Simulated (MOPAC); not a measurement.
# Frequency calculation of CH3AlF2 (part 1 of 2)

- system: CH3AlF2
- method: PM6, closed shell (MOPAC 23.2.5)

The geometry was optimised with PM6.

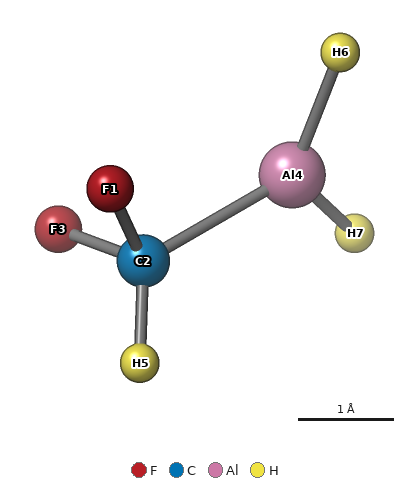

**Figure 1.** The input geometry (ball-and-stick view, seen at a tilt; atoms are numbered from 1 in the order of the input). Sticks mark near contacts. Bond lengths as drawn: Al–C 1.95 Å, Al–H 1.56 Å, C–F 1.35 Å and C–H 1.10 Å.

**The input (calc.mop)**
```
FORCE THERMO(200,600,200) PM6 AUX(PRECISION=6) T=10M THREADS=1

F[CH](F)[AlH2]
F 0.271533 1 -0.477484 1 1.654766 1
C 0.695414 1 -0.335990 1 0.385791 1
F 0.444860 1 -1.537618 1 -0.179248 1
Al -0.721634 1 0.700034 1 -0.453347 1
H 1.764502 1 -0.075132 1 0.337493 1
H -1.939281 1 1.136264 1 0.424060 1
H -0.561055 1 1.023265 1 -1.975532 1
```

Run on 1 thread of AMD EPYC (Zen 3), 192 GiB of memory available, shared host.

Launch command:
```bash
mopac calc.mop
```

**Output**
```
MOPAC v23.2.5
PM6 CALCULATION RESULTS

 *  PM6        - The PM6 Hamiltonian to be used
 *  FORCE      - FORCE CALCULATION SPECIFIED
 *  THREADS=1  - MULTI-THREADING NOT USED
 *  AUX        - OUTPUT AUXILIARY INFORMATION
 *  THERMO     - THERMODYNAMIC QUANTITIES TO BE CALCULATED
FORCE THERMO(200,600,200) PM6 AUX(PRECISION=6) T=10M THREADS=1

 F[CH](F)[AlH2]
   ATOM   CHEMICAL          X               Y               Z
  NUMBER   SYMBOL      (ANGSTROMS)     (ANGSTROMS)     (ANGSTROMS)

     1       F          0.27153300  *  -0.47748400  *   1.65476600  *
     2       C          0.69541400  *  -0.33599000  *   0.38579100  *
     3       F          0.44486000  *  -1.53761800  *  -0.17924800  *
     4      Al         -0.72163400  *   0.70003400  *  -0.45334700  *
     5       H          1.76450200  *  -0.07513200  *   0.33749300  *
     6       H         -1.93928100  *   1.13626400  *   0.42406000  *
     7       H         -0.56105500  *   1.02326500  *  -1.97553200  *

          CARTESIAN COORDINATES

    NO.       ATOM           X           Y           Z

     1         F          0.2715     -0.4775      1.6548
     2         C          0.6954     -0.3360      0.3858
     3         F          0.4449     -1.5376     -0.1792
     4        Al         -0.7216      0.7000     -0.4533
     5         H          1.7645     -0.0751      0.3375
     6         H         -1.9393      1.1363      0.4241
     7         H         -0.5611      1.0233     -1.9755

           Empirical Formula: C H3 F2 Al  =     7 atoms

      MOLECULAR POINT GROUP   :   C1

      RHF CALCULATION, NO. OF DOUBLY OCCUPIED LEVELS = 12

          HEAT OF FORMATION =     -58.667762 KCALS/MOLE

          CARTESIAN COORDINATE DERIVATIVES

   NUMBER  ATOM         X            Y            Z

     1       F      0.007722     0.002100     0.001120
     2       C     -0.012478    -0.007599    -0.000518
     3       F     -0.000088     0.003098    -0.000850
     4      Al     -0.017420    -0.004971    -0.006153
     5       H      0.002782     0.003530     0.004422
     6       H     -0.002125     0.002968    -0.002058
     7       H      0.021606     0.000874     0.004037

 DIPOLE           X         Y         Z       TOTAL
 POINT-CHG.     1.612    -2.061     1.417     2.976
 HYBRID        -0.362     0.486    -0.698     0.924
 SUM            1.250    -1.575     0.719     2.135

          GRADIENT NORM =   0.03459

          MOLECULAR WEIGHT =   80.01

          ROTATIONAL CONSTANTS IN CM(-1)

          A =    0.31586096   B =    0.15757012   C =    0.11684674

           PRINCIPAL MOMENTS OF INERTIA IN UNITS OF 10**(-40)*GRAM-CM**2

          A =       88.6237   B =      177.6527   C =      239.5681

          ORIENTATION OF MOLECULE IN FORCE CALCULATION

    NO.       ATOM         X         Y         Z

     1          F      -1.2779   -0.1448   -0.6739
     2          C       0.0675   -0.1448   -0.6739
     3          F       0.3951    1.1662   -0.6739
     4         Al       0.5215   -0.5754    1.1684
     5          H       0.4773   -0.6698   -1.5513
     6          H      -0.6439   -0.8294    2.1784
     7          H       2.0418   -0.6262    1.5334

    FIRST DERIVATIVES WILL BE USED IN THE CALCULATION OF SECOND DERIVATIVES

          ESTIMATED TIME TO COMPLETE CALCULATION =        0.16 SECONDS

    FOR POINT-GROUP C1   THERE ARE   1 UNIQUE SYMMETRY FUNCTIONS.

 STEP:   1 TIME =     0.01 SECS, INTEGRAL =      0.01 TIME LEFT:    599.99
 STEP:   2 TIME =     0.00 SECS, INTEGRAL =      0.01 TIME LEFT:    599.99
 STEP:   3 TIME =     0.00 SECS, INTEGRAL =      0.02 TIME LEFT:    599.98
 STEP:   4 TIME =     0.00 SECS, INTEGRAL =      0.02 TIME LEFT:    599.98
 STEP:   5 TIME =     0.00 SECS, INTEGRAL =      0.02 TIME LEFT:    599.98
 STEP:   6 TIME =     0.00 SECS, INTEGRAL =      0.03 TIME LEFT:    599.97
 STEP:   7 TIME =     0.00 SECS, INTEGRAL =      0.03 TIME LEFT:    599.97
 STEP:   8 TIME =     0.00 SECS, INTEGRAL =      0.04 TIME LEFT:    599.96
 STEP:   9 TIME =     0.00 SECS, INTEGRAL =      0.04 TIME LEFT:    599.96
 STEP:  10 TIME =     0.00 SECS, INTEGRAL =      0.04 TIME LEFT:    599.96
 STEP:  11 TIME =     0.00 SECS, INTEGRAL =      0.05 TIME LEFT:    599.95
 STEP:  12 TIME =     0.00 SECS, INTEGRAL =      0.05 TIME LEFT:    599.95
 STEP:  13 TIME =     0.00 SECS, INTEGRAL =      0.05 TIME LEFT:    599.95
 STEP:  14 TIME =     0.00 SECS, INTEGRAL =      0.06 TIME LEFT:    599.94
 STEP:  15 TIME =     0.01 SECS, INTEGRAL =      0.07 TIME LEFT:    599.93
 STEP:  16 TIME =     0.00 SECS, INTEGRAL =      0.07 TIME LEFT:    599.93
 STEP:  17 TIME =     0.00 SECS, INTEGRAL =      0.07 TIME LEFT:    599.93
 STEP:  18 TIME =     0.01 SECS, INTEGRAL =      0.08 TIME LEFT:    599.92
 STEP:  19 TIME =     0.01 SECS, INTEGRAL =      0.09 TIME LEFT:    599.91
 STEP:  20 TIME =     0.01 SECS, INTEGRAL =      0.10 TIME LEFT:    599.90
 STEP:  21 TIME =     0.00 SECS, INTEGRAL =      0.10 TIME LEFT:    599.90

(To convert to Hartree/Bohr^2, multiply by (10^(-21) x N x a0^2)/(4.184 x 627.51) =  0.0642)

           FORCE MATRIX IN MILLIDYNES/ANGSTROM

                  F  1       C  2       F  3      Al  4       H  5       H  6
 ------------------------------------------------------------------------------
     F    1   7.766315
     C    2   6.156933  13.072442
     F    3   1.459327   6.011908   7.605087
    Al    4   0.409092   3.794251   0.435747   8.953528
     H    5   0.707596   3.335737   0.706265   0.354268   4.143952
     H    6   0.019867   0.219665   0.052504   3.744729   0.037440   3.904410
     H    7   0.071988   0.181289   0.034403   3.725371   0.016150   0.209632

                  H  7
 ------------------
     H    7   3.894070

          HEAT OF FORMATION =     -58.667762 KCALS/MOLE

          ZERO POINT ENERGY      23.752 KCAL/MOL

           NORMAL COORDINATE ANALYSIS (Total motion = 1 Angstrom)

   Root No.       1         2         3         4         5         6         7         8

                 1 A       2 A       3 A       4 A       5 A       6 A       7 A       8 A

                  33.0     177.7     257.7     481.2     554.2     661.4     857.8     867.2

           1    0.0043   -0.0577    0.0290   -0.0458   -0.0510   -0.0108    0.0050    0.0139
           2   -0.0214    0.0247   -0.0430   -0.0981   -0.0275   -0.0073    0.0017    0.0023
           3   -0.0169   -0.0962    0.1090    0.0035   -0.0187   -0.0033    0.0005    0.0016
           4    0.0035   -0.0625    0.0305   -0.0491   -0.0409   -0.0069   -0.0036   -0.0035
           5    0.0016   -0.0668   -0.0212    0.0803    0.0273    0.0167    0.0046    0.0039
           6   -0.0047   -0.0164   -0.0872    0.0269    0.0147   -0.0013    0.0354    0.1128
           7   -0.0156    0.0281    0.0364    0.1092    0.0341    0.0114   -0.0028   -0.0052
           8    0.0077   -0.0803   -0.0190    0.0413    0.0082    0.0201   -0.0039   -0.0082
           9    0.0259    0.1363    0.0644   -0.0062    0.0002   -0.0104    0.0020    0.0029
          10    0.0051    0.0421   -0.0488   -0.0300    0.0428    0.0039   -0.0079   -0.0043
          11    0.0069    0.0584    0.0426    0.0076    0.0048   -0.0484    0.0062    0.0020
          12   -0.0037   -0.0183   -0.0747   -0.0078    0.0037    0.0036   -0.0453   -0.0494
          13    0.0213   -0.0490   -0.0441   -0.0137   -0.0668   -0.0211    0.0637    0.1249
          14    0.0247   -0.0248    0.0618    0.0544    0.0207    0.0536   -0.0867   -0.1737
          15   -0.0095   -0.0318   -0.1581    0.0492    0.0020   -0.0306    0.1161    0.2699
          16   -0.0016    0.1478   -0.1548    0.1669   -0.2175   -0.0072    0.2511   -0.1546
          17    0.4483    0.0309    0.1176   -0.1279    0.0134    0.4002   -0.0298    0.0966
          18    0.0991    0.0953   -0.1756    0.1795   -0.2835    0.1037    0.2573   -0.2023
          19    0.0152    0.0777   -0.0905    0.0416   -0.0541   -0.0051   -0.1018    0.0235
          20   -0.4195    0.2740    0.1024   -0.0159   -0.1244    0.4027   -0.0640    0.0892
          21   -0.1042   -0.1350    0.1041   -0.2905    0.3570    0.1035    0.3692   -0.1734

   Root No.       9        10        11        12        13        14        15

                 9 A      10 A      11 A      12 A      13 A      14 A      15 A

                1146.7    1157.8    1247.5    1286.2    2590.2    2615.7    2680.5

           1    0.0424   -0.0658    0.0582   -0.1522   -0.0001    0.0002    0.0020
           2    0.0020    0.0116   -0.0047   -0.0036    0.0001   -0.0000   -0.0006
           3   -0.0112    0.0192    0.0023   -0.0124   -0.0001   -0.0001   -0.0015
           4   -0.0202    0.0311   -0.0369    0.3081   -0.0004   -0.0010    0.0244
           5    0.0338    0.0160    0.2978    0.0635    0.0003   -0.0008   -0.0314
           6    0.1216   -0.0345   -0.0987    0.0595    0.0017   -0.0009   -0.0520
           7   -0.0115    0.0011   -0.0408   -0.0147    0.0000    0.0001    0.0001
           8   -0.0676   -0.0388   -0.1609   -0.0373    0.0002    0.0000   -0.0020
           9   -0.0205   -0.0092    0.0159    0.0045   -0.0000   -0.0000   -0.0015
          10   -0.0071    0.0046    0.0072   -0.0081   -0.0059   -0.0294    0.0010
          11    0.0092   -0.0007   -0.0080    0.0046    0.0033   -0.0025    0.0000
          12   -0.0201    0.0046    0.0230   -0.0157   -0.0148    0.0082   -0.0017
          13   -0.1537    0.7296   -0.0787   -0.3465    0.0064   -0.0072   -0.3356
          14    0.6012    0.3405   -0.2782   -0.1211   -0.0082    0.0092    0.4317
          15   -0.3192    0.1074    0.2110   -0.1275   -0.0171    0.0153    0.6979
          16    0.0154   -0.0096   -0.0209    0.0363   -0.3408    0.3732   -0.0256
          17   -0.0058    0.0020    0.0321    0.0023   -0.0715    0.0831   -0.0073
          18    0.0008   -0.0117    0.0047    0.0221    0.2826   -0.3327    0.0247
          19   -0.0161    0.0061    0.0172    0.0030    0.5006    0.4271    0.0040
          20   -0.0083   -0.0015    0.0328    0.0096   -0.0149   -0.0158   -0.0013
          21    0.0063    0.0041    0.0000   -0.0360    0.1116    0.1105    0.0014

           MASS-WEIGHTED COORDINATE ANALYSIS (NORMAL COORDINATES)

   Root No.       1         2         3         4         5         6         7         8

                 1 A       2 A       3 A       4 A       5 A       6 A       7 A       8 A

                  33.0     177.7     257.7     481.2     554.2     661.4     857.8     867.2

           1    0.0283   -0.2365    0.1340   -0.2241   -0.3290   -0.0715    0.0353    0.0893
           2   -0.1410    0.1015   -0.1989   -0.4797   -0.1773   -0.0485    0.0122    0.0150
           3   -0.1111   -0.3945    0.5039    0.0171   -0.1209   -0.0216    0.0033    0.0105
           4    0.0183   -0.2038    0.1119   -0.1907   -0.2100   -0.0362   -0.0203   -0.0177
           5    0.0085   -0.2178   -0.0777    0.3121    0.1398    0.0879    0.0255    0.0200
           6   -0.0248   -0.0533   -0.3206    0.1044    0.0755   -0.0067    0.1984    0.5773
           7   -0.1029    0.1150    0.1683    0.5338    0.2199    0.0751   -0.0194   -0.0335
           8    0.0510   -0.3293   -0.0877    0.2019    0.0530    0.1327   -0.0274   -0.0528
           9    0.1709    0.5588    0.2977   -0.0302    0.0011   -0.0689    0.0143    0.0185
          10    0.0401    0.2057   -0.2688   -0.1750    0.3288    0.0309   -0.0666   -0.0333
          11    0.0542    0.2853    0.2344    0.0443    0.0370   -0.3815    0.0523    0.0150
          12   -0.0293   -0.0892   -0.4115   -0.0452    0.0284    0.0284   -0.3800   -0.3792
          13    0.0324   -0.0463   -0.0470   -0.0154   -0.0993   -0.0321    0.1033    0.1852
          14    0.0374   -0.0234    0.0658    0.0612    0.0307    0.0816   -0.1406   -0.2575
          15   -0.0145   -0.0301   -0.1683    0.0554    0.0030   -0.0466    0.1883    0.4002
          16   -0.0024    0.1396   -0.1648    0.1879   -0.3232   -0.0109    0.4074   -0.2292
          17    0.6800    0.0291    0.1252   -0.1440    0.0198    0.6096   -0.0484    0.1432
          18    0.1503    0.0900   -0.1869    0.2022   -0.4211    0.1579    0.4174   -0.2998
          19    0.0231    0.0734   -0.0963    0.0468   -0.0803   -0.0077   -0.1652    0.0349
          20   -0.6364    0.2588    0.1090   -0.0179   -0.1848    0.6134   -0.1038    0.1322
          21   -0.1580   -0.1275    0.1108   -0.3271    0.5304    0.1576    0.5990   -0.2570

   Root No.       9        10        11        12        13        14        15

                 9 A      10 A      11 A      12 A      13 A      14 A      15 A

                1146.7    1157.8    1247.5    1286.2    2590.2    2615.7    2680.5
```

Cost: the MOPAC run behind this (7 atoms in its input) needed 0.18 s of wall time on one thread of AMD EPYC 7R13 (Zen 3). The machine was shared, so the time is rough.
